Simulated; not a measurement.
C3H3F3: energy and gradient calculation

The run: energy and gradient calculation of C3H3F3, SMILES C=C(F)C(F)F. Method and program: PBE/splines, RKS, scalar.

The geometry comes from this level: PBE0-D4/def2-TZVP. Figures and captions count atoms from 1; the log counts them from 0 in places.

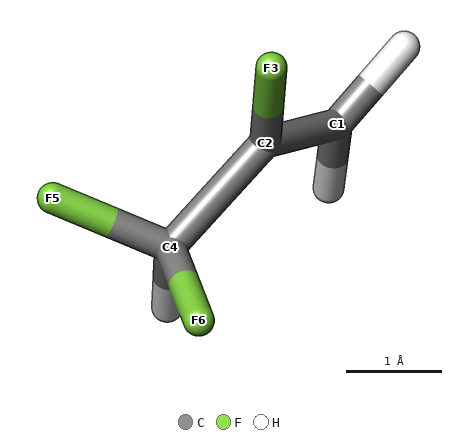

*The input geometry (stick view, seen at a tilt; atoms are numbered from 1 in the order of the input).*

Bond lengths as drawn: C–C 1.32 to 1.49 Å, C–F 1.33 to 1.35 Å and C–H 1.08 to 1.09 Å.

### Input
```yaml
crystal:
  periodic: [false, false, false]
  atoms:
    - {symbol: C, position_ang: [0.335900, -1.342600, 0.309400]}
    - {symbol: C, position_ang: [0.491700, -0.097600, -0.095400]}
    - {symbol: F, position_ang: [1.658200, 0.365500, -0.538400]}
    - {symbol: C, position_ang: [-0.589200, 0.934000, -0.111600]}
    - {symbol: F, position_ang: [-0.775800, 1.400300, -1.369200]}
    - {symbol: F, position_ang: [-0.241400, 1.992100, 0.658700]}
    - {symbol: H, position_ang: [1.159200, -2.043900, 0.297000]}
    - {symbol: H, position_ang: [-0.630500, -1.674800, 0.661500]}
    - {symbol: H, position_ang: [-1.534000, 0.524700, 0.256900]}
basis:
  splines: {vacuum: 4}
hamiltonian:
  xc: pbe
  pseudopotentials: {relativity: scalar}
accuracy: low
output: {forces: true}
```

Machine: 1 thread of Intel Xeon (Granite Rapids), 96 GiB of memory available, shared host.

Run as:
```bash
dft run molecule.yaml --threads 1 --pin off --max-ram 2610MiB --events-out events.jsonl --progress --plain --runs-dir runs
```

### Log
```
Functional definition: PBE
  name "PBE"
  parameter kappa = 0.804
  parameter beta = 0.06672455060314922
  exchange = pbe_x(kappa = kappa, mu = beta*pi^2/3)
  correlation = pbe_c(beta = beta)
pass 1: residual 1.16e1 eV of the charge, 0.00e0 eV of the magnetisation, 1.07e1 eV on the atoms, levels' error 4.93e-3 eV, gap 5.89e0 eV (known to 2.15e-1 eV), Harris-Foulkes energy -11316.898449 eV (of the first pass), Kohn-Sham energy not asked for
pass 2: residual 1.59e0 eV of the charge, 0.00e0 eV of the magnetisation, 1.14e0 eV on the atoms, levels' error 2.37e-2 eV, gap 5.43e0 eV (known to 5.04e-1 eV), Harris-Foulkes energy -11312.994376 eV (stepped by 3.90e0 eV), Kohn-Sham energy not asked for
pass 3: residual 3.92e-1 eV of the charge, 0.00e0 eV of the magnetisation, 1.90e-1 eV on the atoms, levels' error 7.31e-4 eV, gap 5.42e0 eV (known to 1.16e-1 eV), Harris-Foulkes energy -11312.633127 eV (stepped by 3.61e-1 eV), Kohn-Sham energy not asked for
pass 4: residual 7.20e-2 eV of the charge, 0.00e0 eV of the magnetisation, 5.20e-2 eV on the atoms, levels' error 2.31e-4 eV, gap 5.40e0 eV (known to 4.99e-2 eV), Harris-Foulkes energy -11312.547271 eV (stepped by 8.59e-2 eV), Kohn-Sham energy not asked for
pass 5: residual 3.99e-3 eV of the charge, 0.00e0 eV of the magnetisation, 2.93e-3 eV on the atoms, levels' error 6.59e-5 eV, gap 5.40e0 eV (known to 2.38e-2 eV), Harris-Foulkes energy -11312.535656 eV (stepped by 1.16e-2 eV), Kohn-Sham energy not asked for
pass 6: residual 5.63e-4 eV of the charge, 0.00e0 eV of the magnetisation, 2.70e-4 eV on the atoms, levels' error 4.96e-6 eV, gap 5.40e0 eV (known to 5.23e-3 eV), Harris-Foulkes energy -11312.535821 eV (stepped by 1.65e-4 eV), Kohn-Sham energy not asked for
pass 7: residual 3.91e-5 eV of the charge, 0.00e0 eV of the magnetisation, 1.99e-5 eV on the atoms, levels' error 3.80e-7 eV, gap 5.40e0 eV (known to 8.77e-4 eV), Harris-Foulkes energy -11312.535919 eV (stepped by 9.83e-5 eV), Kohn-Sham energy not asked for
pass 8: residual 3.69e-6 eV of the charge, 0.00e0 eV of the magnetisation, 2.00e-6 eV on the atoms, levels' error 3.33e-8 eV, gap 5.40e0 eV (known to 7.10e-4 eV), Harris-Foulkes energy -11312.535930 eV (stepped by 1.14e-5 eV), Kohn-Sham energy not asked for
pass 9: residual 4.44e-7 eV of the charge, 0.00e0 eV of the magnetisation, 2.88e-7 eV on the atoms, levels' error 3.45e-9 eV, gap 5.40e0 eV (known to 7.34e-5 eV), Harris-Foulkes energy -11312.535931 eV (stepped by 8.49e-7 eV), Kohn-Sham energy not asked for
pass 10: residual 2.45e-8 eV of the charge, 0.00e0 eV of the magnetisation, 1.04e-8 eV on the atoms, levels' error 4.34e-10 eV, gap 5.40e0 eV (known to 1.35e-5 eV), Harris-Foulkes energy -11312.535931 eV (stepped by 1.39e-7 eV), Kohn-Sham energy not asked for
pass 11: residual 3.37e-9 eV of the charge, 0.00e0 eV of the magnetisation, 1.19e-9 eV on the atoms, levels' error 1.21e-11 eV, gap 5.40e0 eV (known to 2.21e-6 eV), Harris-Foulkes energy -11312.535931 eV (stepped by 1.81e-8 eV), Kohn-Sham less Harris-Foulkes energy -1.83e-9 eV
Total energy: -11312.535931 eV
Atom 0 at     0.335900    -1.342600     0.309400 Å, force    -0.034353    -0.433914     0.136500 eV/Å
Atom 1 at     0.491700    -0.097600    -0.095400 Å, force    -0.331077     0.118946     0.051491 eV/Å
Atom 2 at     1.658200     0.365500    -0.538400 Å, force     0.664462     0.253615    -0.251760 eV/Å
Atom 3 at    -0.589200     0.934000    -0.111600 Å, force    -0.061786    -0.549027     0.177904 eV/Å
Atom 4 at    -0.775800     1.400300    -1.369200 Å, force    -0.155357     0.279701    -0.807797 eV/Å
Atom 5 at    -0.241400     1.992100     0.658700 Å, force     0.196556     0.668130     0.521916 eV/Å
Atom 6 at     1.159200    -2.043900     0.297000 Å, force     0.147607    -0.153689     0.006231 eV/Å
Atom 7 at    -0.630500    -1.674800     0.661500 Å, force    -0.182733    -0.078387     0.070279 eV/Å
Atom 8 at    -1.534000     0.524700     0.256900 Å, force    -0.243319    -0.105375     0.095237 eV/Å
```

### Summary

```csv
quantity,value
outcome,converged
total energy,−415.728028 hartree
largest force,0.870 eV/Å
SCF solution under orbital rotations,not_negative
HOMO,−7.10 eV
LUMO,−1.70 eV
wall time,42 s
peak memory,1 GiB
```

### Remarks

The input asks for low accuracy.
